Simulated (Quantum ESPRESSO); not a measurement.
Band-structure run of PtB

PtB (I4/mmm, 2 atoms in the cell), computed with Kohn-Sham DFT of a periodic cell, PBE, JTH 2.0 LDA, no spin polarisation (Quantum ESPRESSO 7.5).

The structure was made by swapping elements on the sites of another compound; it need not be a known phase.

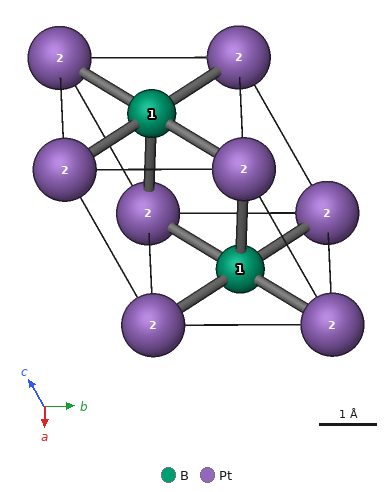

The structure as given in the input (ball-and-stick view of the cell of the calculation, seen at an oblique angle; atoms are numbered from 1 in the order of the input). An atom can appear more than once, as a periodic image.

The input
```
&CONTROL
  calculation = 'scf'
  prefix = 'pwscf'
  outdir = './tmp'
  pseudo_dir = './pseudo'
  tprnfor = .true.
  tstress = .true.
  disk_io = 'low'
/
&SYSTEM
  ibrav = 0
  nat = 2
  ntyp = 2
  ecutwfc = 36
  ecutrho = 216
  nbnd = 12
  input_dft = 'pbe'
  occupations = 'smearing'
  smearing = 'mp'
  degauss = 0.01469973
/
&ELECTRONS
  conv_thr = 4d-10
  electron_maxstep = 120
  mixing_beta = 0.05
  diago_david_ndim = 3
/
ATOMIC_SPECIES
B     10.8100 B.LDA_PW-JTH.UPF
Pt   195.0840 Pt.LDA_PW-JTH.UPF
CELL_PARAMETERS angstrom
  -1.6113195500    1.6113195500    2.2516265200
   1.6113195500   -1.6113195500    2.2516265200
   1.6113195500    1.6113195500   -2.2516265200
ATOMIC_POSITIONS angstrom
B      0.0000000000    0.0000000000    2.2516265200
Pt     0.0000000000    0.0000000000    0.0000000000
K_POINTS automatic
12 12 12 0 0 0
```

File bands.in
```
&CONTROL
  calculation = 'bands'
  prefix = 'pwscf'
  outdir = './tmp'
  pseudo_dir = './pseudo'
  disk_io = 'low'
  verbosity = 'high'
/
&SYSTEM
  ibrav = 0
  nat = 2
  ntyp = 2
  ecutwfc = 36
  ecutrho = 216
  nbnd = 12
  input_dft = 'pbe'
  occupations = 'smearing'
  smearing = 'mp'
  degauss = 0.01469973
/
&ELECTRONS
  conv_thr = 1d-08
  electron_maxstep = 120
  mixing_beta = 0.05
  diago_david_ndim = 3
  diago_full_acc = .true.
/
ATOMIC_SPECIES
B     10.8100 B.LDA_PW-JTH.UPF
Pt   195.0840 Pt.LDA_PW-JTH.UPF
CELL_PARAMETERS angstrom
  -1.6113195500    1.6113195500    2.2516265200
   1.6113195500   -1.6113195500    2.2516265200
   1.6113195500    1.6113195500   -2.2516265200
ATOMIC_POSITIONS angstrom
B      0.0000000000    0.0000000000    2.2516265200
Pt     0.0000000000    0.0000000000    0.0000000000
K_POINTS crystal
60
 0.0000000000  0.0000000000  0.0000000000 1
 0.0000000000  0.0000000000  0.0714285714 1
 0.0000000000  0.0000000000  0.1428571429 1
 0.0000000000  0.0000000000  0.2142857143 1
 0.0000000000  0.0000000000  0.2857142857 1
 0.0000000000  0.0000000000  0.3571428571 1
 0.0000000000  0.0000000000  0.4285714286 1
 0.0000000000  0.0000000000  0.5000000000 1
-0.0853531182  0.0853531182  0.5000000000 1
-0.1707062365  0.1707062365  0.5000000000 1
-0.2560593547  0.2560593547  0.5000000000 1
-0.3170445160  0.3170445160  0.4390148387 1
-0.3780296774  0.3780296774  0.3780296774 1
-0.3307759677  0.3307759677  0.3307759677 1
-0.2835222580  0.2835222580  0.2835222580 1
-0.2362685483  0.2362685483  0.2362685483 1
-0.1890148387  0.1890148387  0.1890148387 1
-0.1417611290  0.1417611290  0.1417611290 1
-0.0945074193  0.0945074193  0.0945074193 1
-0.0472537097  0.0472537097  0.0472537097 1
 0.0000000000  0.0000000000  0.0000000000 1
 0.0625000000  0.0625000000 -0.0625000000 1
 0.1250000000  0.1250000000 -0.1250000000 1
 0.1875000000  0.1875000000 -0.1875000000 1
 0.2500000000  0.2500000000 -0.2500000000 1
 0.3125000000  0.3125000000 -0.3125000000 1
 0.3750000000  0.3750000000 -0.3750000000 1
 0.4375000000  0.4375000000 -0.4375000000 1
 0.5000000000  0.5000000000 -0.5000000000 1
 0.4390148387  0.5609851613 -0.4390148387 1
 0.3780296774  0.6219703226 -0.3780296774 1
 0.3024237419  0.5975762581 -0.3024237419 1
 0.2268178064  0.5731821936 -0.2268178064 1
 0.1512118709  0.5487881291 -0.1512118709 1
 0.0756059355  0.5243940645 -0.0756059355 1
 0.0000000000  0.5000000000  0.0000000000 1
 0.0416666667  0.4583333333  0.0416666667 1
 0.0833333333  0.4166666667  0.0833333333 1
 0.1250000000  0.3750000000  0.1250000000 1
 0.1666666667  0.3333333333  0.1666666667 1
 0.2083333333  0.2916666667  0.2083333333 1
 0.2500000000  0.2500000000  0.2500000000 1
 0.2857142857  0.2857142857  0.1777058065 1
 0.3214285714  0.3214285714  0.1054116129 1
 0.3571428571  0.3571428571  0.0331174194 1
 0.3928571429  0.3928571429 -0.0391767741 1
 0.4285714286  0.4285714286 -0.1114709676 1
 0.4642857143  0.4642857143 -0.1837651612 1
 0.5000000000  0.5000000000 -0.2560593547 1
 0.5000000000  0.5000000000 -0.3048474838 1
 0.5000000000  0.5000000000 -0.3536356128 1
 0.5000000000  0.5000000000 -0.4024237419 1
 0.5000000000  0.5000000000 -0.4512118709 1
 0.5000000000  0.5000000000 -0.5000000000 1
 0.0000000000  0.0000000000  0.5000000000 1
 0.0500000000  0.0500000000  0.4500000000 1
 0.1000000000  0.1000000000  0.4000000000 1
 0.1500000000  0.1500000000  0.3500000000 1
 0.2000000000  0.2000000000  0.3000000000 1
 0.2500000000  0.2500000000  0.2500000000 1
```

Command:
```bash
OMP_NUM_THREADS=1 pw.x -in pw.in > pw.out
OMP_NUM_THREADS=1 pw.x -in bands.in > bands.out
```

The program's output
```
This program is part of the open-source Quantum ESPRESSO suite
     for quantum simulation of materials; please cite
         "P. Giannozzi et al., J. Phys.:Condens. Matter 21 395502 (2009);
         "P. Giannozzi et al., J. Phys.:Condens. Matter 29 465901 (2017);
         "P. Giannozzi et al., J. Chem. Phys. 152 154105 (2020);
          URL
     in publications or presentations arising from this work. More details at

     file B.LDA_PW-JTH.UPF: wavefunction(s)  2S 0S 2P 0P renormalized
     file Pt.LDA_PW-JTH.UPF: wavefunction(s)  6S 0S 6P 0P 5D 0D renormalized

     IMPORTANT: XC functional enforced from input :
     Exchange-correlation= PBE
                           (   1   4   3   4   0   0   0)
     Any further DFT definition will be discarded
     Please, verify this is what you really want

     Message from routine setup:
     using ibrav=0 with symmetry is DISCOURAGED, use correct ibrav instead

     G-vector sticks info
     --------------------
     sticks:   dense  smooth     PW     G-vecs:    dense   smooth      PW
     Sum         631     421    177                 8479     4629    1235

     Using Slab Decomposition

     bravais-lattice index     =            0
     lattice parameter (alat)  =       6.0538  a.u.
     unit-cell volume          =     157.8034 (a.u.)^3
     number of atoms/cell      =            2
     number of atomic types    =            2
     number of electrons       =        13.00
     number of Kohn-Sham states=           12
     kinetic-energy cutoff     =      36.0000  Ry
     charge density cutoff     =     216.0000  Ry
     scf convergence threshold =      4.0E-10
     mixing beta               =       0.0500
     number of iterations used =            8  plain     mixing
     Exchange-correlation= PBE
                           (   1   4   3   4   0   0   0)

     celldm(1)=   6.053770  celldm(2)=   0.000000  celldm(3)=   0.000000
     celldm(4)=   0.000000  celldm(5)=   0.000000  celldm(6)=   0.000000

     crystal axes: (cart. coord. in units of alat)
               a(1) = (  -0.502984   0.502984   0.702861 )
               a(2) = (   0.502984  -0.502984   0.702861 )
               a(3) = (   0.502984   0.502984  -0.702861 )

     reciprocal axes: (cart. coord. in units 2 pi/alat)
               b(1) = ( -0.000000  0.994066  0.711378 )
               b(2) = (  0.994066 -0.000000  0.711378 )
               b(3) = (  0.994066  0.994066  0.000000 )

     PseudoPot. # 1 for B  read from file:
     B.LDA_PW-JTH.UPF
     Pseudo is Projector augmented-wave + core cor, Zval =  3.0
     Generated using ATOMPAW code
     Shape of augmentation charge: SINC**2
     Using radial grid of  906 points,  4 beta functions with:
                l(1) =   0
                l(2) =   0
                l(3) =   1
                l(4) =   1
     Q(r) pseudized with 0 coefficients

     PseudoPot. # 2 for Pt read from file:
     Pt.LDA_PW-JTH.UPF
     Pseudo is Projector augmented-wave + core cor, Zval = 10.0
     Generated using ATOMPAW code
     Shape of augmentation charge: SINC**2
     Using radial grid of 1126 points,  6 beta functions with:
                l(1) =   0
                l(2) =   0
                l(3) =   1
                l(4) =   1
                l(5) =   2
                l(6) =   2
     Q(r) pseudized with 0 coefficients

     atomic species   valence    mass     pseudopotential
     B                 3.00    10.81000     B ( 1.00)
     Pt               10.00   195.08400     Pt( 1.00)

     16 Sym. Ops., with inversion, found

   Cartesian axes

     site n.     atom                  positions (alat units)
         1        B      tau(   1) = (   0.0000000   0.0000000   0.7028607  )
         2        Pt     tau(   2) = (   0.0000000   0.0000000   0.0000000  )

     number of k points=   163  Methfessel-Paxton smearing, width (Ry)=  0.0147

     Number of k-points >= 100: set verbosity='high' to print them.

     Dense  grid:     8479 G-vectors     FFT dimensions: (  30,  30,  30)

     Smooth grid:     4629 G-vectors     FFT dimensions: (  24,  24,  24)

     Initial potential from superposition of free atoms

     starting charge      12.9996, renormalised to      13.0000
     Starting wfcs are   26 randomized atomic wfcs

     Self-consistent Calculation

     iteration #  1     ecut=    36.00 Ry     beta= 0.05
     Davidson diagonalization with overlap
     ethr =  1.00E-02,  avg # of iterations =  3.4

     total energy              =    -758.48714537 Ry
     estimated scf accuracy    <       0.27729952 Ry

     iteration #  2     ecut=    36.00 Ry     beta= 0.05
     Davidson diagonalization with overlap
     ethr =  2.13E-03,  avg # of iterations =  1.1

     total energy              =    -758.41154966 Ry
     estimated scf accuracy    <       0.19564061 Ry

     iteration #  3     ecut=    36.00 Ry     beta= 0.05
     Davidson diagonalization with overlap
     ethr =  1.50E-03,  avg # of iterations =  1.3

     total energy              =    -758.45389056 Ry
     estimated scf accuracy    <       0.00236573 Ry

     iteration #  4     ecut=    36.00 Ry     beta= 0.05
     Davidson diagonalization with overlap
     ethr =  1.82E-05,  avg # of iterations =  5.3

     total energy              =    -758.45896544 Ry
     estimated scf accuracy    <       0.00195738 Ry

     iteration #  5     ecut=    36.00 Ry     beta= 0.05
     Davidson diagonalization with overlap
     ethr =  1.51E-05,  avg # of iterations =  1.1

     total energy              =    -758.45759772 Ry
     estimated scf accuracy    <       0.00188747 Ry

     iteration #  6     ecut=    36.00 Ry     beta= 0.05
     Davidson diagonalization with overlap
     ethr =  1.45E-05,  avg # of iterations =  1.5

     total energy              =    -758.45774889 Ry
     estimated scf accuracy    <       0.00014481 Ry

     iteration #  7     ecut=    36.00 Ry     beta= 0.05
     Davidson diagonalization with overlap
     ethr =  1.11E-06,  avg # of iterations =  3.4

     total energy              =    -758.45786950 Ry
     estimated scf accuracy    <       0.00001412 Ry

     iteration #  8     ecut=    36.00 Ry     beta= 0.05
     Davidson diagonalization with overlap
     ethr =  1.09E-07,  avg # of iterations =  2.4

     total energy              =    -758.45787888 Ry
     estimated scf accuracy    <       0.00001268 Ry

     iteration #  9     ecut=    36.00 Ry     beta= 0.05
     Davidson diagonalization with overlap
     ethr =  9.75E-08,  avg # of iterations =  2.5

     total energy              =    -758.45787094 Ry
     estimated scf accuracy    <       0.00001455 Ry

     iteration # 10     ecut=    36.00 Ry     beta= 0.05
     Davidson diagonalization with overlap
     ethr =  9.75E-08,  avg # of iterations =  1.0

     total energy              =    -758.45786962 Ry
     estimated scf accuracy    <       0.00000575 Ry

     iteration # 11     ecut=    36.00 Ry     beta= 0.05
     Davidson diagonalization with overlap
     ethr =  4.42E-08,  avg # of iterations =  1.1

     total energy              =    -758.45786868 Ry
     estimated scf accuracy    <       0.00000450 Ry

     iteration # 12     ecut=    36.00 Ry     beta= 0.05
     Davidson diagonalization with overlap
     ethr =  3.46E-08,  avg # of iterations =  1.0

     total energy              =    -758.45786741 Ry
     estimated scf accuracy    <       0.00000271 Ry

     iteration # 13     ecut=    36.00 Ry     beta= 0.05
     Davidson diagonalization with overlap
     ethr =  2.09E-08,  avg # of iterations =  2.1

     total energy              =    -758.45786658 Ry
     estimated scf accuracy    <       0.00000101 Ry

     iteration # 14     ecut=    36.00 Ry     beta= 0.05
     Davidson diagonalization with overlap
     ethr =  7.77E-09,  avg # of iterations =  3.1

     total energy              =    -758.45786719 Ry
     estimated scf accuracy    <          1.6E-09 Ry

     iteration # 15     ecut=    36.00 Ry     beta= 0.05
     Davidson diagonalization with overlap
     ethr =  1.24E-11,  avg # of iterations =  3.5

     total energy              =    -758.45786720 Ry
     estimated scf accuracy    <          5.8E-09 Ry

     iteration # 16     ecut=    36.00 Ry     beta= 0.05
     Davidson diagonalization with overlap
     ethr =  1.24E-11,  avg # of iterations =  1.7

     total energy              =    -758.45786719 Ry
     estimated scf accuracy    <          8.0E-09 Ry

     iteration # 17     ecut=    36.00 Ry     beta= 0.05
     Davidson diagonalization with overlap
     ethr =  1.24E-11,  avg # of iterations =  3.9

     End of self-consistent calculation

     Number of k-points >= 100: set verbosity='high' to print the bands.

     the Fermi energy is    14.9053 ev

!    total energy              =    -758.45786722 Ry
     total all-electron energy =      -758.457867 Ry
     estimated scf accuracy    <          9.6E-11 Ry
     smearing contrib. (-TS)   =      -0.00007269 Ry
     internal energy E=F+TS    =    -758.45779452 Ry

     The total energy is F=E-TS. E is the sum of the following terms:
     one-electron contribution =      18.16377808 Ry
     hartree contribution      =       5.54304709 Ry
     xc contribution           =     -12.13077900 Ry
     ewald contribution        =     -65.87888686 Ry
     one-center paw contrib.   =    -704.15495383 Ry

     convergence has been achieved in  17 iterations

     Forces acting on atoms (cartesian axes, Ry/au):

     atom    1 type  1   force =     0.00000000    0.00000000    0.00000000
     atom    2 type  2   force =     0.00000000    0.00000000    0.00000000

     Total force =     0.000000     Total SCF correction =     0.000000

     Computing stress (Cartesian axis) and pressure

          total   stress  (Ry/bohr**3)                   (kbar)     P=      -12.48
  -0.00014123  -0.00000000  -0.00000000          -20.78       -0.00       -0.00
  -0.00000000  -0.00014123  -0.00000000           -0.00      -20.78       -0.00
  -0.00000000  -0.00000000   0.00002795           -0.00       -0.00        4.11

=------------------------------------------------------------------------------=
   JOB DONE.
=------------------------------------------------------------------------------=
```

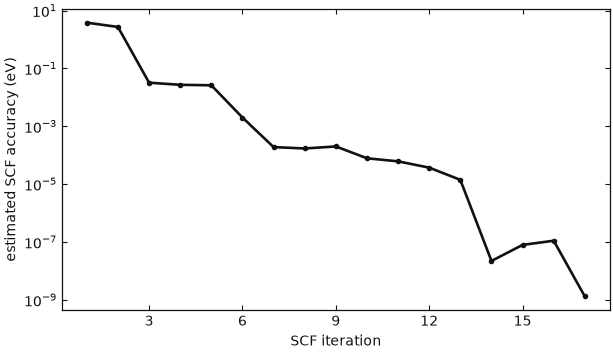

Convergence of the self-consistent field: estimated SCF accuracy against the iteration. The field takes 17 iterations in all.

Results in brief

```json
{"quantity": "outcome", "value": "converged"}
{"quantity": "space group (tolerance 0.01 Å)", "value": "I4/mmm (139)"}
{"quantity": "electrons treated", "value": "13"}
{"quantity": "free energy", "value": "−10319.3450 eV"}
{"quantity": "Fermi energy", "value": "14.905 eV"}
{"quantity": "gap on the k-point mesh", "value": "none (metallic)"}
{"quantity": "pressure", "value": "−1.25 GPa"}
{"quantity": "largest force (length of the vector)", "value": "under 0.001 eV/Å"}
{"quantity": "hardware", "value": "1 thread of Intel Xeon (Granite Rapids), 16 GiB of memory available, shared host"}
{"quantity": "wall time", "value": "23 s"}
{"quantity": "peak memory", "value": "0.09 GiB"}
```

Settings chosen away from the usual ones: diago_david_ndim set to 3; mixing_beta set to 0.05. Further notes kept with the run: potentials made for another functional. Points of doubt noted for this run: potentials made for another functional. Spin–orbit coupling is left out, which matters for Pt.
